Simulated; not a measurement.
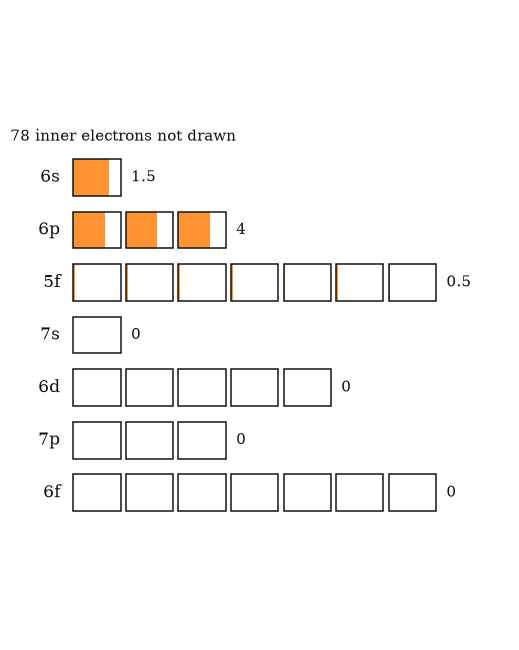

Figure 1. The outer shells as the input fills them: a box for each of the 2l + 1 orbitals, shaded by the share of the shell that is filled, with the electron count at the right.

## Run report: Fr³⁺, atomic calculation

The Fr³⁺ ion in the configuration [Xe] 4f14 5d10 5f0.5 6s1.5 6p4 (5f: 0.5 up, 0 down, 6s: 1 up, 0.5 down, 6p: 3 up, 1 down). Computed at this level: scalar-relativistic Kohn-Sham, SCAN, spin-polarised, spherical densities, finite nucleus (the in-house radial solver).

**Input**
```
Z 87
configuration [Xe] 4f14 5d10 6s1.5 6p4 5f0.5 7s0 6d0 7p0 6f0
relativity scalar-relativistic
functional scan,scan
spin polarised
nucleus finite rms 5.6951 fm
c 137.035999084
```

Energies in input and log are in hartree, lengths in bohr (the nuclear radius in fm).

Hardware: 1 CPU thread, shared host.

**The program's output**
```
1s      1   1.0000       -3728.33465860
2s      1   1.0000        -684.17739426
2p      1   3.0000        -578.56814471
3s      1   1.0000        -170.11332279
3p      1   3.0000        -140.20452703
3d      1   5.0000        -111.88843574
4s      1   1.0000         -42.23981798
4p      1   3.0000         -32.40872898
4d      1   5.0000         -21.69890228
4f      1   7.0000         -10.11855444
5s      1   1.0000          -9.32252501
5p      1   3.0000          -6.42433422
5d      1   5.0000          -3.20120156
6s      1   1.0000          -2.09491762
6p      1   3.0000          -1.42898757
5f      1   0.5000          -0.61981634
7s      1   0.0000          -0.67997703
6d      1   0.0000          -0.72093972
7p      1   0.0000          -0.50663888
6f      1   0.0000          -0.28282685
1s      2   1.0000       -3728.33091520
2s      2   1.0000        -684.17516511
2p      2   3.0000        -578.56508770
3s      2   1.0000        -170.11046980
3p      2   3.0000        -140.20119587
3d      2   5.0000        -111.88479125
4s      2   1.0000         -42.23638503
4p      2   3.0000         -32.40560004
4d      2   5.0000         -21.69430322
4f      2   7.0000         -10.11164991
5s      2   1.0000          -9.32310653
5p      2   3.0000          -6.42642360
5d      2   5.0000          -3.18367595
6s      2   0.5000          -1.99489718
6p      2   1.0000          -1.32292015
5f      2   0.0000          -0.54191939
7s      2   0.0000          -0.63483286
6d      2   0.0000          -0.64454836
7p      2   0.0000          -0.47195858
6f      2   0.0000          -0.26608268
Etot -24249.335786529973
Ekin 27896.105503596016
Encl -60802.96407025058
Eh 9086.054311131484
Exc -428.5315310068961
err 7.6312358568624e-06
it 16
```

**Slater integrals of the outer shells (hartree)**

```csv
integral,value
"F0(5f,5f)",0.4401
"F2(5f,5f)",0.2127
"F4(5f,5f)",0.1353
"F6(5f,5f)",0.0980
"F0(5f,6p)",0.4361
"F2(5f,6p)",0.2181
"G2(5f,6p)",0.1839
"G4(5f,6p)",0.1291
"F0(5f,6s)",0.4765
"G3(5f,6s)",0.1715
"F0(5f,5d)",0.5586
"F2(5f,5d)",0.2213
"F4(5f,5d)",0.1311
"G1(5f,5d)",0.2324
"G3(5f,5d)",0.1404
"G5(5f,5d)",0.0989
"F0(5f,6d)",0.3541
"F2(5f,6d)",0.1564
"F4(5f,6d)",0.0955
"G1(5f,6d)",0.1389
```

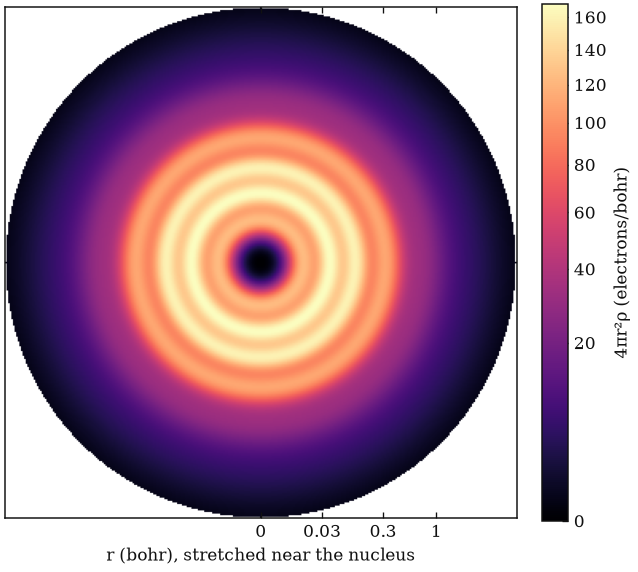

Figure 2. The radial density 4πr²ρ as a disc about the nucleus, with the radius drawn as r to the power 0.3. There are 4 maxima, at r = 0.00955, 0.0458, 0.128 and 0.320 bohr, parted by minima at 0.0189, 0.0808 and 0.229 bohr, inside which lie 1.9, 10.9 and 30.1 electrons. The configuration has 6 principal shells, so not every shell has a maximum of its own.

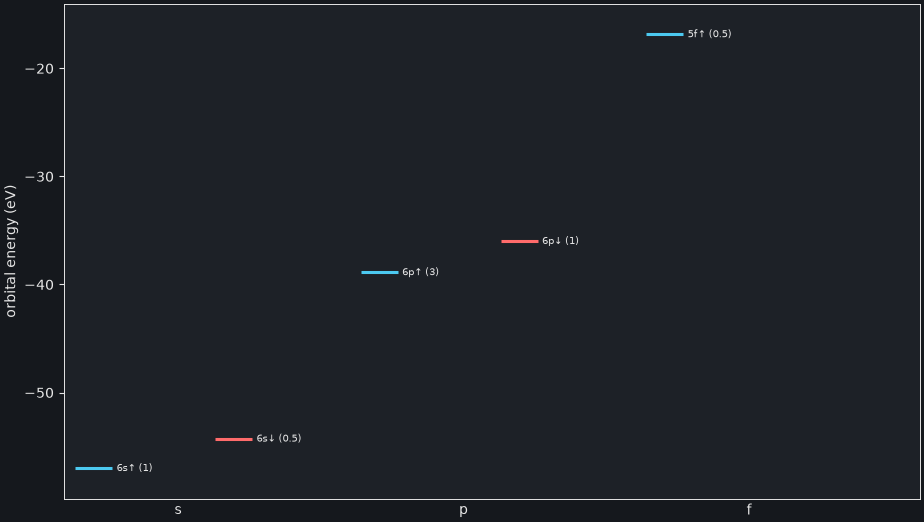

Figure 3. The outer levels are drawn by angular momentum (occupations in brackets, up spins at the left of each column and down spins at the right). The highest occupied level is 5f up at −16.9 eV. The highest 3 occupied levels, from the top down, are 5f up (−16.9 eV), 6p down (−36.0 eV), 6p up (−38.9 eV). The largest exchange splitting (down less up) among the shells drawn in both spins is that of 6p, 2.89 eV.

**Results in brief**

- outcome: converged
- total energy: −24249.3358 hartree
- kinetic energy: 27896.1055 hartree
- electron–nucleus energy: −60802.9641 hartree
- Hartree energy: 9086.0543 hartree
- exchange–correlation energy: −428.531531 hartree
- radius at density 0.001 e/bohr³: 3.81 bohr
- SCF iterations: 16

Time and hardware: the run behind this took 0.42 s (wall time) on one thread (processor not recorded).
